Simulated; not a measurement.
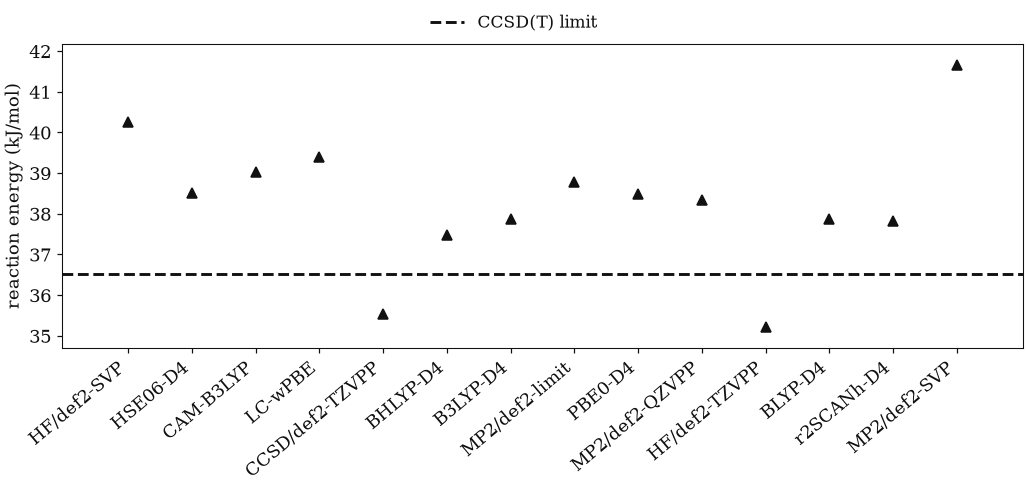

Electronic reaction energy of CH₃BClFO (COB(F)Cl) + CHF₃O (OC(F)(F)F) → CBClF₄O (FB(Cl)OC(F)(F)F) + CH₄O (CO) (SMILES in brackets) at several levels (functionals in def2-TZVPP unless a basis is named), isolated molecules at PBE0-D4 triple-zeta geometries, minima by their frequencies, no zero-point or thermal terms. The line is frozen-core CCSD(T) at the basis limit (MP2 extrapolated from triple and quadruple zeta, plus CCSD(T) less MP2 in a smaller set). No dispersion term is added to CAM-B3LYP and LC-wPBE. The distance of HF/def2-SVP, CCSD/def2-TZVPP, MP2/def2-QZVPP and MP2/def2-SVP to the limit includes basis error.

### What range do the values span, the line included?

From 35.2 kJ/mol (HF/def2-TZVPP) to 41.7 kJ/mol (MP2/def2-SVP).

### Give the values.

```
          level  kJ/mol  less CCSD(T) limit
    HF/def2-SVP    40.2                 3.7
       HSE06-D4    38.5                 2.0
      CAM-B3LYP    39.0                 2.5
        LC-wPBE    39.4                 2.9
CCSD/def2-TZVPP    35.5                −1.0
       BHLYP-D4    37.5                 1.0
       B3LYP-D4    37.9                 1.4
 MP2/def2-limit    38.8                 2.3
        PBE0-D4    38.5                 2.0
 MP2/def2-QZVPP    38.4                 1.8
  HF/def2-TZVPP    35.2                −1.3
        BLYP-D4    37.9                 1.4
     r2SCANh-D4    37.8                 1.3
   MP2/def2-SVP    41.7                 5.1
  CCSD(T) limit    36.5                 0.0
```

Note: one conformer of each flexible molecule.
